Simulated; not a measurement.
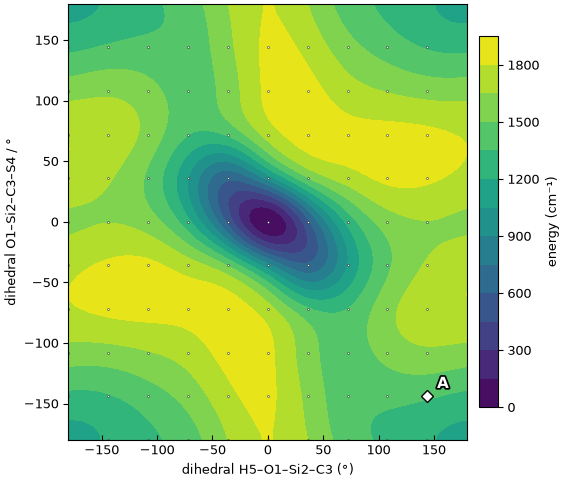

CH₄OSSi, SMILES O[SiH2]C=S. Coordinates scanned: (1) dihedral H5–O1–Si2–C3; (2) dihedral O1–Si2–C3–S4. Nothing is relaxed (all other coordinates rigid). The scan uses a 10 × 10 grid; 94 points were computed and 6 follow by symmetry. Points are written as (first, second). Energies: cm⁻¹, counted from the relaxed molecule at the same level. These are results of RKS PBE0-D4/def2-TZVP, not measurements.

Drawn: filled contours, dots at the grid points, the point A. Between grid points the surface is interpolated.

Question: Which way does the force act at A, and how strong is it?

Answer: A, at (144°, −144°), is not a stationary point. The computed force is 1.5 cm⁻¹ for each degree towards larger values of dihedral H5–O1–Si2–C3 and 6.9 cm⁻¹ for each degree towards smaller values of dihedral O1–Si2–C3–S4.

Timing: the run behind this (8 atoms in its input) took 7.5 min of wall time on one thread of Intel Xeon Platinum 8488C (Sapphire Rapids). The host was shared, and the program was a development build.
